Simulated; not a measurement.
# Run report: C18H2O, nudged elastic band (part 1 of 2)

- system: C18H2O (slab, 21 atoms in the cell)
- method: DFT PBE, scalar-relativistic, plane waves, PAW, no spin polarisation

The run did not end well. One setting was made poor on purpose. It belongs to a series of runs on one base structure; here: band between the two ends. Figures and captions count atoms from 1; the log counts them from 0 in places.

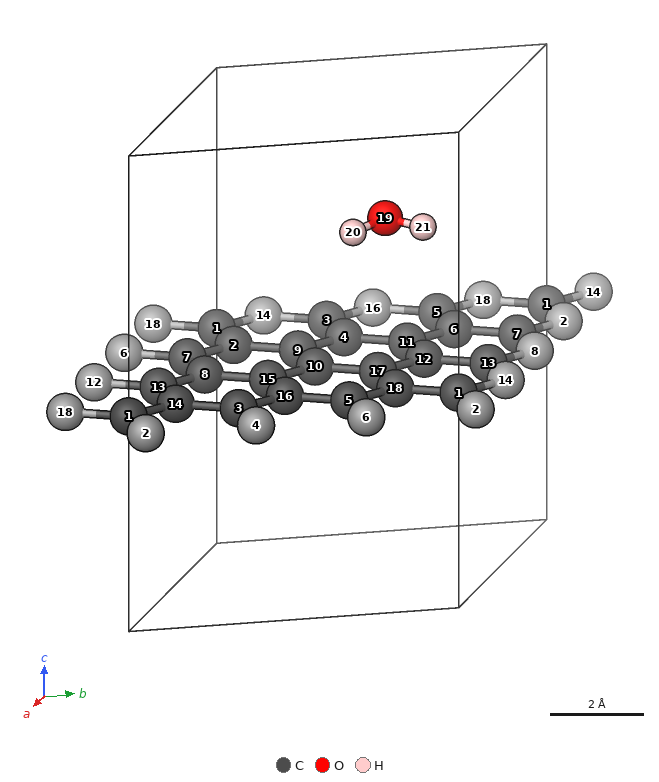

**Figure 1.** The starting structure (ball-and-stick view of the cell of the calculation, with the vacuum cut short, seen slightly off an axis; neighbours outside the cell are drawn fainter; atoms are numbered from 1 in the order of the input).

Input
```yaml
crystal:
  lattice:
    - [7.398, 0.0, 0.0]
    - [-3.699, 6.406856, 0.0]
    - [0.0, 0.0, 12.0]
  atoms:
    - { symbol: C, position: [-0.00520079, -0.00147104, 0.05704352] }
    - { symbol: C, position: [0.21537482, 0.10885788, 0.05712802] }
    - { symbol: C, position: [-0.00732813, 0.33154758, 0.05716487] }
    - { symbol: C, position: [0.21758663, 0.44401698, 0.05711008] }
    - { symbol: C, position: [-0.00554318, 0.66709325, 0.05704482] }
    - { symbol: C, position: [0.21573961, 0.77768093, 0.05711766] }
    - { symbol: C, position: [0.32600766, -0.00177234, 0.05714052] }
    - { symbol: C, position: [0.55090425, 0.11066848, 0.0571371] }
    - { symbol: C, position: [0.32786259, 0.33377931, 0.0570879] }
    - { symbol: C, position: [0.54908355, 0.44442342, 0.05698281] }
    - { symbol: C, position: [0.32822164, 0.66524395, 0.05707605] }
    - { symbol: C, position: [0.54873193, 0.77547573, 0.05697147] }
    - { symbol: C, position: [0.66112459, 0.00035093, 0.05708666] }
    - { symbol: C, position: [0.88236108, 0.11099201, 0.05711806] }
    - { symbol: C, position: [0.6614736, 0.33192311, 0.05711881] }
    - { symbol: C, position: [0.88201637, 0.44217076, 0.05714718] }
    - { symbol: C, position: [0.65930924, 0.66488763, 0.05686447] }
    - { symbol: C, position: [0.88413511, 0.77730136, 0.05691049] }
    - { symbol: O, position: [0.80180262, 0.72452107, 0.36404069] }
    - { symbol: H, position: [0.87295245, 0.64587265, 0.35255192] }
    - { symbol: H, position: [0.91309319, 0.86874495, 0.3594897] }
basis:
  ecutwfc: 420.0
kpoints:
  mp_grid: { grid: [2, 2, 1] }
hamiltonian:
  xc: pbe
scf:
  occupations: { method: fermi_dirac, width: 0.02 }
  lower_state_search: "off"
  max_iter: 69
neb:
  images: 3
  f_tol: 0.05
  max_iterations: 8
  order_check: false
  final_atoms:
    - { symbol: C, position: [-0.01442995, 0.00060973, 0.07639646] }
    - { symbol: C, position: [0.2080795, 0.10856966, 0.06712517] }
    - { symbol: C, position: [-0.01382641, 0.33086369, 0.0674939] }
    - { symbol: C, position: [0.2077516, 0.44108814, 0.06347185] }
    - { symbol: C, position: [-0.01232051, 0.66075292, 0.08084202] }
    - { symbol: C, position: [0.20657968, 0.77186962, 0.07434346] }
    - { symbol: C, position: [0.31927997, -0.00051537, 0.07365956] }
    - { symbol: C, position: [0.5378535, 0.11102932, 0.07919638] }
    - { symbol: C, position: [0.31872191, 0.33015995, 0.06320501] }
    - { symbol: C, position: [0.54022233, 0.44062938, 0.06736055] }
    - { symbol: C, position: [0.31789488, 0.66246588, 0.06759113] }
    - { symbol: C, position: [0.5402497, 0.76960888, 0.07656466] }
    - { symbol: C, position: [0.65209281, -0.00322056, 0.10582798] }
    - { symbol: C, position: [0.8790459, 0.10859548, 0.07629226] }
    - { symbol: C, position: [0.64932284, 0.32946307, 0.07380117] }
    - { symbol: C, position: [0.87671745, 0.44192429, 0.07459963] }
    - { symbol: C, position: [0.6477523, 0.66277182, 0.07666188] }
    - { symbol: C, position: [0.87343693, 0.77478231, 0.11134584] }
    - { symbol: O, position: [0.85891284, 0.7713956, 0.23534913] }
    - { symbol: H, position: [0.65434011, 0.99506981, 0.19889212] }
    - { symbol: H, position: [1.0016874, 0.84173735, 0.26331311] }
```

Run on 1 thread of AMD EPYC (Zen 3), 24 GiB of memory available, shared host.

Command:
```bash
dft run input.yaml --threads 1 --pin off --max-ram 3072MiB --backend cpu --events-out ev --progress --plain --runs-dir out
```

The program's output
```
Warning: neb: disabling space-group detection — the band's intermediate images generally break the endpoint symmetry, so no spatial operation reduces the k-mesh or symmetrises the density, except that a semilocal band can use its path's symmetry ahead of convergence; time reversal is kept, so that k and −k are solved as one point where they differ and the mesh holds both, and exact exchange and, on two spinor components, a DFT+U term hold to it where the run has them: on two components no moment then forms, and a state that bears one, which a typed moment (crystal.atoms[].spin; refused beside efield: under a hybrid functional) reaches, can lie lower, under hf by electronvolts; crystal.symmetry.detect: false (a key that needs symmetry detection or time reversal refuses this as the deck is read) with time_reversal: false beside it drops time reversal too
Engine: dft, x86_64-unknown-linux-gnu
Pseudopotentials: kind: paw
Pseudopotential: C, paw, valence charge 4, recommended cutoff 420 eV (normal), C.paw
Pseudopotential: O, paw, valence charge 6, recommended cutoff 420 eV (normal), O.paw
Pseudopotential: H, paw, valence charge 1, recommended cutoff 420 eV (normal), H.paw
Functional definition: PBE
  parameter kappa = 0.804
  parameter beta = 0.06672455060314922
  exchange = pbe_x(kappa = kappa, mu = beta*pi^2/3)
  correlation = pbe_c(beta = beta)
NEB image 0
Crystal: 21 atoms, lattice volume = 568.775 Å³
Basis set: ecut = 420 eV, 11177 PW (Γ), exchange–correlation on 100×100×162 points (8 copies of the dense FFT grid, shifted against one another)
Bands: 61, of which v1, the nominal top of the filled ones, is band 40 counted from 1 (39 counted from 0)
Symmetry: 1 space group operations
k-points: 4
Non-local potential: C, projectors of the file, l = 0: 2, l = 1: 2, l = 2: 1
Non-local potential: O, projectors of the file, l = 0: 2, l = 1: 2, l = 2: 1
Non-local potential: H, projectors of the file, l = 0: 2, l = 1: 1
PAW form: soft (Blöchl's): semilocal exchange-correlation on the pseudo side does not see the compensation charge
PAW one-centre angular grid: C, 110 points (default); XC on 64 Gauss nodes
PAW one-centre angular grid: O, 110 points (default); XC on 64 Gauss nodes
PAW one-centre angular grid: H, 110 points (default); XC on 64 Gauss nodes
Initial density: superposition of atomic densities (neutral atoms: chi_scale 0, normalization atom), corrected by the library's trained network
Initial wavefunctions: pseudopotential atomic-orbital guess
Functional: x = pbe(κ = 0.804, μ = 0.2195149727645171), c = pbe(β = 0.06672455060314922)
SCF iter   1: F=—  HF=-5115.758338 eV  |F-HF|=—  |Δ(HF+E_count)|=         —  Δρ=2.68e-3  dr2=4.61e-2  ethr=1.77e-3  ⟨swp⟩=13.0  Hψ=1526  notcnv=0  defer=26
preconditioner: auto → Resta (q_TF=auto, 1.968 Å⁻¹)  ε∞=1.9  [insulator: Δε(μ)=0.232 eV  Ē_g=14.460 eV  σ=0.020 eV  W_gap=0.99  n_scr=72 (ndim 8)  ℏωp=13.9 eV  f_vac=0.630  D(μ)=0.27/eV (n_scr^D=0)  ε∞_Penn≈1.9  vacuum switching on, ρ_ref=1.5e-2 e/Å³]
SCF iter   2: F=—  HF=-5115.753559 eV  |F-HF|=—  |Δ(HF+E_count)|=   4.78e-3  Δρ=1.38e-3  dr2=9.96e-3  ethr=5.76e-5  ⟨swp⟩=3.2  Hψ=432  notcnv=0  defer=53
SCF iter   3: F=—  HF=-5115.753825 eV  |F-HF|=—  |Δ(HF+E_count)|=   2.65e-4  Δρ=4.11e-4  dr2=1.17e-3  ethr=1.24e-5  ⟨swp⟩=3.8  Hψ=393  notcnv=0  defer=53
SCF iter   4: F=—  HF=-5115.753791 eV  |F-HF|=—  |Δ(HF+E_count)|=   3.40e-5  Δρ=1.89e-4  dr2=2.21e-4  ethr=1.46e-6  ⟨swp⟩=2.2  Hψ=379  notcnv=0  defer=53
SCF iter   5: F=—  HF=-5115.753830 eV  |F-HF|=—  |Δ(HF+E_count)|=   3.89e-5  Δρ=7.92e-5  dr2=4.04e-5  ethr=2.76e-7  ⟨swp⟩=2.2  Hψ=331  notcnv=0  defer=53
SCF iter   6: F=—  HF=-5115.753696 eV  |F-HF|=—  |Δ(HF+E_count)|=   1.34e-4  Δρ=2.90e-5  dr2=5.95e-6  ethr=5.05e-8  ⟨swp⟩=2.0  Hψ=423  notcnv=0  defer=53
SCF iter   7: F=—  HF=-5115.753697 eV  |F-HF|=—  |Δ(HF+E_count)|=   8.48e-7  Δρ=9.39e-6  dr2=6.24e-7  ethr=7.44e-9  ⟨swp⟩=2.0  Hψ=277  notcnv=0  defer=53
SCF iter   8: F=-5115.753697 eV  HF=-5115.753697 eV  |F-HF|=2.23e-8  |Δ(HF+E_count)|=   7.00e-8  Δρ=2.74e-6  dr2=5.80e-8  ethr=1.25e-10  ⟨swp⟩=5.0  Hψ=854  notcnv=0
SCF 1 converged in 8 iterations: F = -5115.753697 eV  dr2 = 5.80e-8
  greatest PAW one-centre occupation: 0.869 electrons in one spin orbital (limit 2), on the O atom at site 18 (counted from 0), in its partial waves of l = 0
NSCF: frozen V_eff on 4 k-points
NEB image 4
SCF iter   1: F=—  HF=-5113.367653 eV  |F-HF|=—  |Δ(HF+E_count)|=         —  Δρ=3.59e-3  dr2=1.02e-1  ethr=1.77e-3  ⟨swp⟩=11.5  Hψ=1611  notcnv=0  defer=39
preconditioner: auto → Resta (q_TF=auto, 1.968 Å⁻¹)  ε∞=1.9  [insulator: Δε(μ)=0.371 eV  Ē_g=14.528 eV  σ=0.020 eV  W_gap=1.00  n_scr=72 (ndim 8)  ℏωp=13.9 eV  f_vac=0.648  D(μ)=0.00/eV (n_scr^D=0)  ε∞_Penn≈1.9  vacuum switching on, ρ_ref=1.5e-2 e/Å³]
SCF iter   2: F=—  HF=-5113.346508 eV  |F-HF|=—  |Δ(HF+E_count)|=   2.11e-2  Δρ=1.73e-3  dr2=1.52e-2  ethr=1.27e-4  ⟨swp⟩=3.5  Hψ=452  notcnv=0  defer=61
SCF iter   3: F=—  HF=-5113.346087 eV  |F-HF|=—  |Δ(HF+E_count)|=   4.21e-4  Δρ=6.95e-4  dr2=3.50e-3  ethr=1.90e-5  ⟨swp⟩=2.5  Hψ=331  notcnv=0  defer=61
SCF iter   4: F=—  HF=-5113.346458 eV  |F-HF|=—  |Δ(HF+E_count)|=   3.71e-4  Δρ=2.27e-4  dr2=3.06e-4  ethr=4.37e-6  ⟨swp⟩=2.5  Hψ=336  notcnv=0  defer=61
SCF iter   5: F=—  HF=-5113.346655 eV  |F-HF|=—  |Δ(HF+E_count)|=   1.97e-4  Δρ=7.72e-5  dr2=3.94e-5  ethr=3.82e-7  ⟨swp⟩=2.5  Hψ=325  notcnv=0  defer=61
SCF iter   6: F=—  HF=-5113.346714 eV  |F-HF|=—  |Δ(HF+E_count)|=   5.91e-5  Δρ=2.53e-5  dr2=4.17e-6  ethr=4.93e-8  ⟨swp⟩=2.5  Hψ=333  notcnv=0  defer=61
SCF iter   7: F=—  HF=-5113.346715 eV  |F-HF|=—  |Δ(HF+E_count)|=   1.10e-6  Δρ=9.16e-6  dr2=3.43e-7  ethr=5.22e-9  ⟨swp⟩=2.0  Hψ=305  notcnv=0  defer=61
SCF iter   8: F=-5113.346716 eV  HF=-5113.346716 eV  |F-HF|=8.68e-9  |Δ(HF+E_count)|=   5.79e-7  Δρ=3.81e-6  dr2=6.86e-8  ethr=1.25e-10  ⟨swp⟩=5.0  Hψ=843  notcnv=0
SCF 2 converged in 8 iterations: F = -5113.346716 eV  dr2 = 6.86e-8
  greatest PAW one-centre occupation: 0.870 electrons in one spin orbital (limit 2), on the O atom at site 18 (counted from 0), in its partial waves of l = 0
NSCF: frozen V_eff on 4 k-points
NEB end point (image 0): max|allowed force component| = 2.704e-2 eV/Å (the criterion of neb.relax_end_points is 1.000e-2)
NEB end point (image 4): max|allowed force component| = 2.082e-2 eV/Å (the criterion of neb.relax_end_points is 1.000e-2)
NEB image 1
SCF iter   1: F=—  HF=-8926.360694 eV  |F-HF|=—  |Δ(HF+E_count)|=         —  Δρ=6.75e-1  dr2=2.94e4  ethr=1.77e-3  ⟨swp⟩=50.8  Hψ=7265  notcnv=1  defer=72
preconditioner: auto → LDOS  [metal: Δε(μ)=0.020 eV  Ē_g=19.315 eV  σ=0.020 eV  W_gap=0.24  n_scr=72 (ndim 8)  ℏωp=13.9 eV  f_vac=0.605  D(μ)=13.39/eV (n_scr^D=96)  β→1.0]
SCF iter   2: F=—  HF=-21419.026035 eV  |F-HF|=—  |Δ(HF+E_count)|=    1.25e4  Δρ=6.67e-1  dr2=1.91e4  ethr=1.77e-3  ⟨swp⟩=46.0  Hψ=10988  notcnv=50  defer=82
SCF iter   3: F=—  HF=-8961.180120 eV  |F-HF|=—  |Δ(HF+E_count)|=    1.25e4  Δρ=2.71e-1  dr2=4.91e3  ethr=1.77e-3  ⟨swp⟩=30.0  Hψ=4435  notcnv=0  defer=79
[...]
  greatest PAW one-centre occupation: 0.819 electrons in one spin orbital (limit 2), on the H atom at site 19 (counted from 0), in its partial waves of l = 0
NEB image 2
preconditioner: auto → LDOS  [insulator: Δε(μ)=0.066 eV  Ē_g=14.514 eV  σ=0.020 eV  W_gap=0.68  n_scr=72 (ndim 8)  ℏωp=13.9 eV  f_vac=0.640  D(μ)=7.05/eV (n_scr^D=34)  ε∞_Penn≈1.9  β→1.0]
  greatest PAW one-centre occupation: 0.877 electrons in one spin orbital (limit 2), on the O atom at site 18 (counted from 0), in its partial waves of l = 0
NEB image 3
preconditioner: auto → Resta (q_TF=auto, 1.968 Å⁻¹)  ε∞=2.0  [insulator: Δε(μ)=0.262 eV  Ē_g=14.193 eV  σ=0.020 eV  W_gap=1.00  n_scr=72 (ndim 8)  ℏωp=13.9 eV  f_vac=0.639  D(μ)=0.07/eV (n_scr^D=0)  ε∞_Penn≈2.0  vacuum switching on, ρ_ref=1.5e-2 e/Å³]
  greatest PAW one-centre occupation: 0.876 electrons in one spin orbital (limit 2), on the O atom at site 18 (counted from 0), in its partial waves of l = 0
NEB iter   1: max|band force component| = 1.773e3 eV/Å  barrier→ = 208.7279 eV  barrier← = 206.3209 eV  Δτ_max = 0.2000 Å  (70 SCF iters)
NEB image 1
Initial density: handed on by an earlier stage of this run
Initial wavefunctions: those handed on with the density
preconditioner: auto → LDOS  [insulator: Δε(μ)=0.144 eV  Ē_g=14.059 eV  σ=0.020 eV  W_gap=0.95  n_scr=72 (ndim 8)  ℏωp=13.8 eV  f_vac=0.643  D(μ)=1.74/eV (n_scr^D=2)  ε∞_Penn≈2.0  β→1.0]
  greatest PAW one-centre occupation: 0.857 electrons in one spin orbital (limit 2), on the O atom at site 18 (counted from 0), in its partial waves of l = 0
NEB image 2
preconditioner: auto → LDOS  [insulator: Δε(μ)=0.078 eV  Ē_g=14.368 eV  σ=0.020 eV  W_gap=0.75  n_scr=72 (ndim 8)  ℏωp=13.9 eV  f_vac=0.640  D(μ)=5.98/eV (n_scr^D=22)  ε∞_Penn≈1.9  β→1.0]
  greatest PAW one-centre occupation: 0.871 electrons in one spin orbital (limit 2), on the O atom at site 18 (counted from 0), in its partial waves of l = 0
NEB image 3
preconditioner: auto → Resta (q_TF=auto, 1.968 Å⁻¹)  ε∞=2.0  [insulator: Δε(μ)=0.250 eV  Ē_g=14.179 eV  σ=0.020 eV  W_gap=1.00  n_scr=72 (ndim 8)  ℏωp=13.9 eV  f_vac=0.646  D(μ)=0.10/eV (n_scr^D=0)  ε∞_Penn≈2.0  vacuum switching on, ρ_ref=1.5e-2 e/Å³]
  greatest PAW one-centre occupation: 0.872 electrons in one spin orbital (limit 2), on the O atom at site 18 (counted from 0), in its partial waves of l = 0
NEB iter   2: max|band force component| = 3.489e2 eV/Å  barrier→ = 45.3905 eV  barrier← = 42.9836 eV  Δτ_max = 0.2000 Å  (30 SCF iters)
[... from here on the SCF iterations and repeated set-up lines of each step are left out, up to the last step ...]
NEB image 1
NEB image 2
NEB image 3
NEB iter   3: max|band force component| = 2.499e2 eV/Å  barrier→ = 30.9310 eV  barrier← = 28.5240 eV  Δτ_max = 0.1941 Å  (26 SCF iters)
NEB image 1
NEB image 2
NEB image 3
NEB iter   4: max|band force component| = 1.168e2 eV/Å  barrier→ = 15.8291 eV  barrier← = 13.4221 eV  Δτ_max = 0.1835 Å  (26 SCF iters)
NEB image 1
NEB image 2
NEB image 3
NEB iter   5: max|band force component| = 4.794e1 eV/Å  barrier→ = 7.2135 eV  barrier← = 4.8065 eV  Δτ_max = 0.1801 Å  (25 SCF iters)
NEB image 1
NEB image 2
NEB image 3
NEB iter   6: max|band force component| = 1.442e1 eV/Å  barrier→ = 4.2354 eV  barrier← = 1.8284 eV  Δτ_max = 0.0977 Å  (26 SCF iters)
NEB image 1
NEB image 2
NEB image 3
NEB iter   7: max|band force component| = 7.077e0 eV/Å  barrier→ = 3.9145 eV  barrier← = 1.5075 eV  Δτ_max = 0.0492 Å  (24 SCF iters)
NEB image 1
preconditioner: auto → Resta (q_TF=auto, 1.968 Å⁻¹)  ε∞=2.0  [insulator: Δε(μ)=0.198 eV  Ē_g=14.087 eV  σ=0.020 eV  W_gap=0.99  n_scr=72 (ndim 8)  ℏωp=13.9 eV  f_vac=0.629  D(μ)=0.43/eV (n_scr^D=0)  ε∞_Penn≈2.0  vacuum switching on, ρ_ref=1.4e-2 e/Å³]
NEB image 2
preconditioner: auto → Resta (q_TF=auto, 1.968 Å⁻¹)  ε∞=1.9  [insulator: Δε(μ)=0.185 eV  Ē_g=14.432 eV  σ=0.020 eV  W_gap=0.98  n_scr=72 (ndim 8)  ℏωp=13.9 eV  f_vac=0.637  D(μ)=0.65/eV (n_scr^D=0)  ε∞_Penn≈1.9  vacuum switching on, ρ_ref=1.5e-2 e/Å³]
NEB image 3
preconditioner: auto → LDOS  [insulator: Δε(μ)=0.127 eV  Ē_g=14.375 eV  σ=0.020 eV  W_gap=0.92  n_scr=72 (ndim 8)  ℏωp=13.9 eV  f_vac=0.649  D(μ)=1.98/eV (n_scr^D=2)  ε∞_Penn≈1.9  β→1.0]
[...]
SCF iter   6: F=—  HF=-5113.995486 eV  |F-HF|=—  |Δ(HF+E_count)|=   6.80e-5  Δρ=6.81e-6  dr2=1.95e-7  ethr=2.67e-9  ⟨swp⟩=2.0  Hψ=357  notcnv=0  defer=9
SCF iter   7: F=-5113.995486 eV  HF=-5113.995486 eV  |F-HF|=5.02e-8  |Δ(HF+E_count)|=   4.23e-7  Δρ=2.72e-6  dr2=4.05e-8  ethr=1.25e-10  ⟨swp⟩=5.0  Hψ=746  notcnv=0
SCF 26 converged in 7 iterations: F = -5113.995486 eV  dr2 = 4.05e-8
NEB iter   8: max|band force component| = 7.695e0 eV/Å  barrier→ = 3.6928 eV  barrier← = 1.2858 eV  Δτ_max = 0.0266 Å  (24 SCF iters)
```

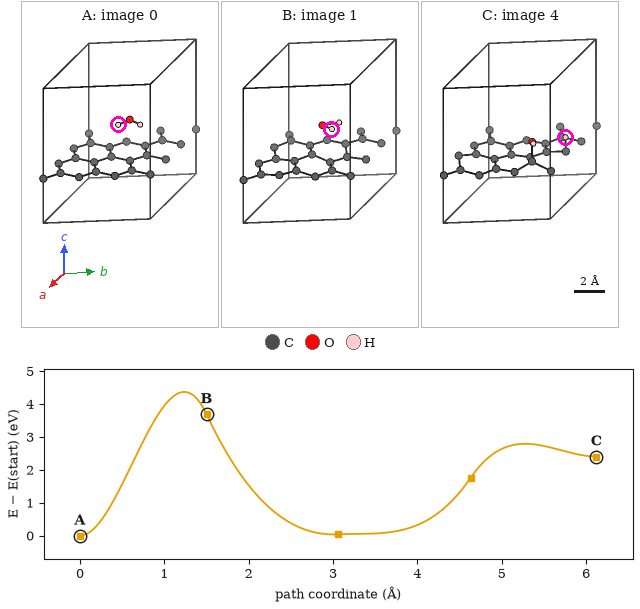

**Figure 2.** Images of the last band (counted from 0; ball-and-stick, simulation cell, with the vacuum cut short, seen at an oblique angle), with the moving atom and its periodic copies ringed, above the energy along the path; the line is a cubic interpolation that uses the forces. The highest image is number 1, 3.693 eV above the start and 1.286 eV above the end; the end lies 2.407 eV above the start. The path is 6.12 Å long, and H20 moves most (4.11 Å). The band had not converged after 8 iterations.

```
Step failed. What follows is not a result of the run: it is the report of the last solve that finished, which converged after 7 SCF iterations.
Free energy (F): -5113.995486 eV
Harris-Foulkes:  -5113.995486 eV  (|F-HF|=5.02e-8)
Internal energy: -5113.991977 eV  (E = F + TS)
E sigma→0 (E₀):  -5113.993732 eV
Entropy (-TS):   -0.003509 eV (-0.167 meV/atom)
Fermi energy:    -1.117818 eV
```

Cost: the PBE path search behind this (21 atoms in its input) lasted 3.5 min of wall time on one thread of AMD EPYC 7B13 (Zen 3). The machine was shared, and the program was a development build.
